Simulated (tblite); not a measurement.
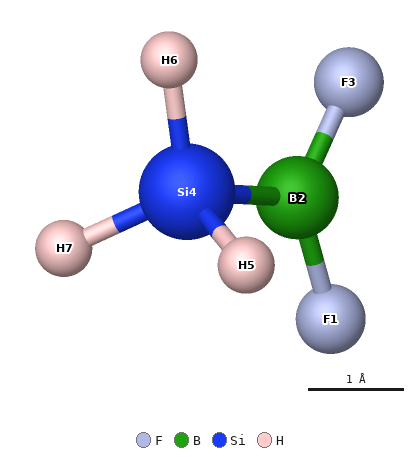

*The structure as given in the input (ball-and-stick view, seen at a tilt; atoms are numbered from 1 in the order of the input).*

Bond lengths as drawn: B–F 1.44 to 1.46 Å, B–Si 1.94 Å and H–Si 1.46 to 1.49 Å.

## Run report: BSiH₃F₂, geometry relaxation

System: BSiH₃F₂.
Method: GFN2-xTB geometry optimisation, gas phase (tblite 0.8.0).

Log
```
step      E/eV     max force
  0    -381.34464    3.653
  1    -381.74760    2.288
  2    -381.86756    2.427
  3    -381.92510    0.865
  4    -381.96233    0.488
  5    -381.97784    0.412
  6    -381.98241    0.273
  7    -381.98765    0.210
  8    -381.99134    0.218
  9    -381.99454    0.255
 10    -381.99622    0.183
 11    -381.99733    0.092
 12    -381.99809    0.091
 13    -381.99862    0.068
 14    -381.99886    0.043
 15    -381.99891    0.011
 16    -381.99892    0.003
```

Trajectory as extended XYZ (Å, eV, eV/Å), 17 frames, from step=0 to step=16
```
7
Properties=species:S:1:pos:R:3:forces:R:3 step=0 energy=-381.34464
F     1.7286   -1.3970    0.1479   -0.9840   3.4930  -0.4210
B     1.1023   -0.0901   -0.0073    3.2690  -0.3590   0.0960
F     1.9422    1.0782   -0.1349   -1.5010  -3.1980   0.3450
Si   -0.8261    0.0779   -0.0135   -0.4890  -0.0990   0.2500
H    -1.3652   -0.4387    1.2731   -0.0050   0.1340  -0.3420
H    -1.2007    1.4837   -0.1685   -0.1580  -0.0170   0.0020
H    -1.3777   -0.7092   -1.1238   -0.1320   0.0470   0.0710
7
Properties=species:S:1:pos:R:3:forces:R:3 step=1 energy=-381.74760
F     1.7145   -1.3471    0.1418   -0.1390   2.2670  -0.2760
B     1.1490   -0.0952   -0.0059    0.6540  -0.1910   0.0730
F     1.9207    1.0325   -0.1300   -0.4130  -2.0770   0.2210
Si   -0.8331    0.0765   -0.0099    0.2540  -0.0910   0.1140
H    -1.3652   -0.4367    1.2682   -0.0700   0.0790  -0.2080
H    -1.2030    1.4834   -0.1685   -0.1500  -0.0280   0.0070
H    -1.3796   -0.7085   -1.1228   -0.1380   0.0410   0.0700
7
Properties=species:S:1:pos:R:3:forces:R:3 step=2 energy=-381.86756
F     1.7081   -1.2757    0.1332    1.1630  -0.5340   0.0500
B     1.1758   -0.1014   -0.0037   -2.4060   0.3160   0.0030
F     1.9053    0.9671   -0.1230    1.1890   0.2300  -0.0380
Si   -0.8275    0.0738   -0.0061    0.3910   0.0050  -0.0520
H    -1.3672   -0.4342    1.2616   -0.1150   0.0270  -0.0880
H    -1.2075    1.4826   -0.1683   -0.1120  -0.1030   0.0180
H    -1.3838   -0.7073   -1.1207   -0.1100   0.0580   0.1050
7
Properties=species:S:1:pos:R:3:forces:R:3 step=3 energy=-381.92510
F     1.7191   -1.2844    0.1341    0.5480   0.4200  -0.0590
B     1.1532   -0.0980   -0.0038   -0.8620   0.0590   0.0300
F     1.9169    0.9725   -0.1237    0.5000  -0.4890   0.0440
Si   -0.8249    0.0740   -0.0067    0.1320   0.0130  -0.0290
H    -1.3681   -0.4340    1.2610   -0.1010   0.0340  -0.0990
H    -1.2083    1.4816   -0.1681   -0.1120  -0.0910   0.0160
H    -1.3846   -0.7068   -1.1198   -0.1050   0.0550   0.0980
7
Properties=species:S:1:pos:R:3:forces:R:3 step=4 energy=-381.96233
F     1.7344   -1.2684    0.1319    0.2490   0.4130  -0.0560
B     1.1305   -0.0960   -0.0028    0.0630  -0.0060   0.0260
F     1.9299    0.9542   -0.1220    0.1920  -0.4470   0.0420
Si   -0.8210    0.0740   -0.0069   -0.1960   0.0420  -0.0320
H    -1.3709   -0.4328    1.2574   -0.1010   0.0240  -0.0720
H    -1.2118    1.4791   -0.1677   -0.1070  -0.0710   0.0130
H    -1.3878   -0.7051   -1.1170   -0.0990   0.0450   0.0800
7
Properties=species:S:1:pos:R:3:forces:R:3 step=5 energy=-381.97784
F     1.7494   -1.2487    0.1292    0.1150   0.1020  -0.0170
B     1.1178   -0.0945   -0.0017    0.4100  -0.0410   0.0170
F     1.9418    0.9320   -0.1199    0.1160  -0.1150   0.0080
Si   -0.8225    0.0746   -0.0074   -0.3020   0.0430  -0.0230
H    -1.3747   -0.4314    1.2534   -0.1140   0.0080  -0.0260
H    -1.2163    1.4762   -0.1672   -0.1160  -0.0160   0.0050
H    -1.3920   -0.7032   -1.1136   -0.1090   0.0190   0.0370
7
Properties=species:S:1:pos:R:3:forces:R:3 step=6 energy=-381.98241
F     1.7557   -1.2427    0.1283    0.1210  -0.0630   0.0030
B     1.1191   -0.0946   -0.0012    0.2720  -0.0190   0.0100
F     1.9475    0.9249   -0.1193    0.1440   0.0390  -0.0080
Si   -0.8271    0.0754   -0.0078   -0.1680   0.0210  -0.0090
H    -1.3776   -0.4309    1.2520   -0.1230   0.0010  -0.0040
H    -1.2194    1.4752   -0.1669   -0.1250   0.0200   0.0000
H    -1.3949   -0.7024   -1.1121   -0.1210   0.0010   0.0080
7
Properties=species:S:1:pos:R:3:forces:R:3 step=7 energy=-381.98765
F     1.7661   -1.2385    0.1275    0.1060  -0.1800   0.0190
B     1.1251   -0.0950   -0.0004    0.0640   0.0080   0.0010
F     1.9578    0.9189   -0.1189    0.1400   0.1480  -0.0190
Si   -0.8350    0.0767   -0.0086    0.0750  -0.0110   0.0140
H    -1.3838   -0.4304    1.2504   -0.1250  -0.0040   0.0130
H    -1.2258    1.4747   -0.1667   -0.1300   0.0550  -0.0050
H    -1.4011   -0.7016   -1.1104   -0.1300  -0.0160  -0.0230
7
Properties=species:S:1:pos:R:3:forces:R:3 step=8 energy=-381.99134
F     1.7755   -1.2386    0.1273    0.0580  -0.1550   0.0180
B     1.1321   -0.0953    0.0003   -0.0210   0.0140  -0.0050
F     1.9678    0.9172   -0.1190    0.0890   0.1330  -0.0150
Si   -0.8399    0.0775   -0.0089    0.2150  -0.0260   0.0230
H    -1.3908   -0.4301    1.2495   -0.1100   0.0010   0.0060
H    -1.2332    1.4754   -0.1666   -0.1160   0.0460  -0.0050
H    -1.4082   -0.7012   -1.1096   -0.1150  -0.0130  -0.0210
7
Properties=species:S:1:pos:R:3:forces:R:3 step=9 energy=-381.99454
F     1.7852   -1.2410    0.1273   -0.0040  -0.0600   0.0080
B     1.1406   -0.0956    0.0008   -0.0380   0.0090  -0.0080
F     1.9787    0.9177   -0.1193    0.0140   0.0560  -0.0050
Si   -0.8411    0.0779   -0.0089    0.2530  -0.0250   0.0170
H    -1.4000   -0.4298    1.2486   -0.0730   0.0140  -0.0250
H    -1.2427    1.4767   -0.1666   -0.0790  -0.0070   0.0010
H    -1.4174   -0.7010   -1.1089   -0.0730   0.0130   0.0120
7
Properties=species:S:1:pos:R:3:forces:R:3 step=10 energy=-381.99622
F     1.7904   -1.2431    0.1274   -0.0340   0.0080   0.0010
B     1.1460   -0.0957    0.0009   -0.0150   0.0020  -0.0080
F     1.9848    0.9186   -0.1195   -0.0250  -0.0010   0.0020
Si   -0.8379    0.0778   -0.0087    0.1820  -0.0130   0.0050
H    -1.4065   -0.4293    1.2476   -0.0360   0.0260  -0.0550
H    -1.2495    1.4771   -0.1666   -0.0410  -0.0590   0.0060
H    -1.4239   -0.7006   -1.1082   -0.0300   0.0380   0.0480
7
Properties=species:S:1:pos:R:3:forces:R:3 step=11 energy=-381.99733
F     1.7925   -1.2442    0.1275   -0.0380   0.0350  -0.0020
B     1.1491   -0.0958    0.0009    0.0140  -0.0030  -0.0070
F     1.9878    0.9193   -0.1196   -0.0340  -0.0250   0.0050
Si   -0.8324    0.0775   -0.0084    0.0680  -0.0010  -0.0050
H    -1.4110   -0.4284    1.2458   -0.0050   0.0320  -0.0730
H    -1.2543    1.4761   -0.1664   -0.0100  -0.0910   0.0100
H    -1.4284   -0.6995   -1.1068    0.0050   0.0530   0.0720
7
Properties=species:S:1:pos:R:3:forces:R:3 step=12 energy=-381.99809
F     1.7928   -1.2444    0.1276   -0.0250   0.0270  -0.0020
B     1.1505   -0.0958    0.0006    0.0310  -0.0040  -0.0050
F     1.9885    0.9194   -0.1196   -0.0210  -0.0210   0.0030
Si   -0.8270    0.0772   -0.0082   -0.0270   0.0070  -0.0080
H    -1.4136   -0.4273    1.2432    0.0130   0.0300  -0.0690
H    -1.2572    1.4736   -0.1661    0.0070  -0.0900   0.0100
H    -1.4307   -0.6978   -1.1045    0.0230   0.0510   0.0700
7
Properties=species:S:1:pos:R:3:forces:R:3 step=13 energy=-381.99862
F     1.7924   -1.2442    0.1276   -0.0060   0.0040   0.0000
B     1.1513   -0.0958    0.0004    0.0270  -0.0020  -0.0030
F     1.9886    0.9193   -0.1195   -0.0020  -0.0040   0.0010
Si   -0.8233    0.0770   -0.0082   -0.0670   0.0070  -0.0050
H    -1.4150   -0.4259    1.2401    0.0150   0.0190  -0.0460
H    -1.2589    1.4702   -0.1657    0.0100  -0.0580   0.0060
H    -1.4317   -0.6956   -1.1016    0.0220   0.0330   0.0460
7
Properties=species:S:1:pos:R:3:forces:R:3 step=14 energy=-381.99886
F     1.7924   -1.2441    0.1276    0.0030  -0.0090   0.0010
B     1.1520   -0.0958    0.0002    0.0100   0.0010  -0.0010
F     1.9889    0.9191   -0.1195    0.0090   0.0070  -0.0010
Si   -0.8225    0.0770   -0.0083   -0.0430   0.0020   0.0010
H    -1.4156   -0.4248    1.2377    0.0070   0.0060  -0.0160
H    -1.2598    1.4674   -0.1654    0.0040  -0.0180   0.0020
H    -1.4321   -0.6939   -1.0993    0.0100   0.0100   0.0140
7
Properties=species:S:1:pos:R:3:forces:R:3 step=15 energy=-381.99891
F     1.7928   -1.2442    0.1276    0.0010  -0.0060   0.0010
B     1.1524   -0.0958    0.0001    0.0000   0.0020  -0.0010
F     1.9895    0.9191   -0.1195    0.0060   0.0050  -0.0010
Si   -0.8232    0.0771   -0.0083   -0.0110   0.0000   0.0020
H    -1.4158   -0.4245    1.2369    0.0010   0.0010  -0.0010
H    -1.2602    1.4666   -0.1653   -0.0010  -0.0010   0.0000
H    -1.4321   -0.6934   -1.0986    0.0030   0.0000   0.0000
7
Properties=species:S:1:pos:R:3:forces:R:3 step=16 energy=-381.99892
F     1.7929   -1.2443    0.1276   -0.0010  -0.0020   0.0000
B     1.1525   -0.0957    0.0001   -0.0010   0.0010  -0.0010
F     1.9897    0.9192   -0.1195    0.0030   0.0010   0.0000
Si   -0.8235    0.0771   -0.0083   -0.0010   0.0000   0.0020
H    -1.4159   -0.4245    1.2369    0.0000   0.0000   0.0010
H    -1.2603    1.4666   -0.1653   -0.0020   0.0000   0.0000
H    -1.4322   -0.6934   -1.0986    0.0020   0.0000  -0.0010
```

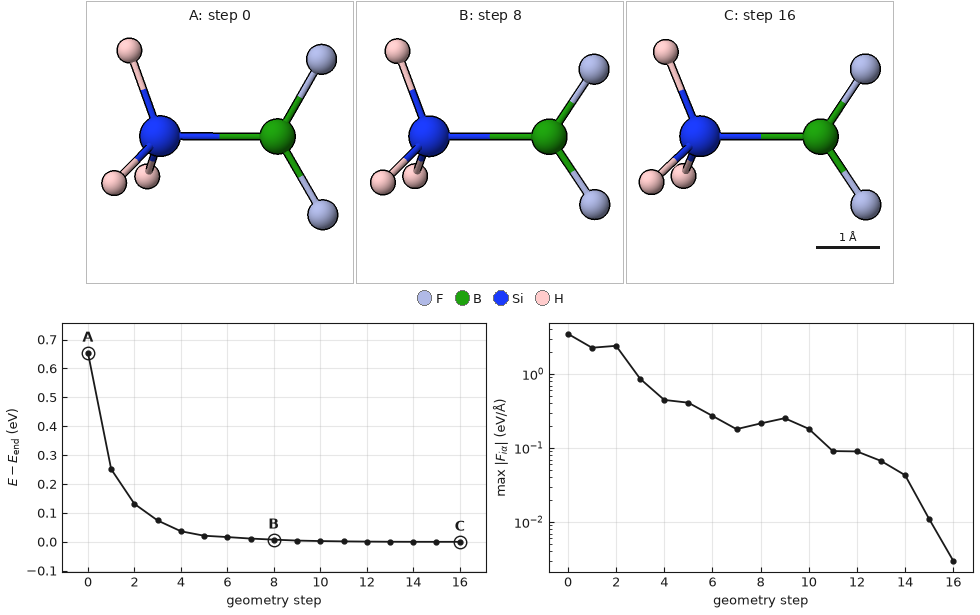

*Frames of the relaxation (ball-and-stick view, seen at a tilt) above the curves, on which the letters mark them (steps are counted from 0).*

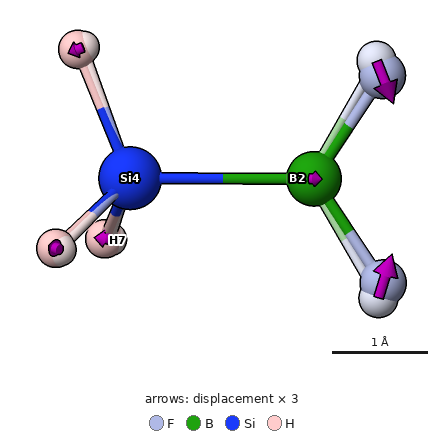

*Start (faint) and end (solid) with the displacements as pink arrows, magnified 3 times (ball-and-stick view, seen at a tilt). The two geometries are laid on each other by the best rigid fit.*

The energy falls by 0.654 eV in 16 geometry steps. Largest force component: 3.5 eV/Å at the start, 0.003 eV/Å at the end. The largest moves after the best rigid fit, 0.17 Å, are those of F1 and F3. By element the largest moves are F 0.17 Å, H 0.06 Å, B 0.05 Å, Si 0.01 Å. Distances before and after: F1–B2 1.458 → 1.321 Å, B2–F3 1.445 → 1.321 Å, B2–Si4 1.936 → 1.984 Å, Si4–H5 1.488 → 1.467 Å. Among the angles that change: F1–B2–F3 119.0° → 111.7°, F3–B2–Si4 120.6° → 124.3°, F1–B2–Si4 120.4° → 124.0°. (Atoms are counted from 1 in the order of the input.)

The run was set up as follows.

The input
```
{"job": {"kind": "relax", "xc": "GFN2-xTB", "basis": "xTB"}, "charge": 0, "multiplicity": 1}
F      1.728600    -1.397000     0.147900
B      1.102300    -0.090100    -0.007300
F      1.942200     1.078200    -0.134900
Si    -0.826100     0.077900    -0.013500
H     -1.365200    -0.438700     1.273100
H     -1.200700     1.483700    -0.168500
H     -1.377700    -0.709200    -1.123800
```

The first line tells a small driver script what to run in tblite; the rest is the geometry in Å.

Launched with:
```bash
OMP_NUM_THREADS=1 python <driver script> task.json out
```

Summary

| quantity | value |
| --- | --- |
| outcome | converged |
| total energy | −381.9989 eV |
| hardware | 1 CPU thread, shared host |
| peak memory | 0.18 GiB |

Time and hardware: the GFN2-xTB geometry optimisation behind this (7 atoms in its input) took 0.05 s of wall time on one thread of Arm Neoverse V1. The machine was shared with other jobs, which can slow a run.
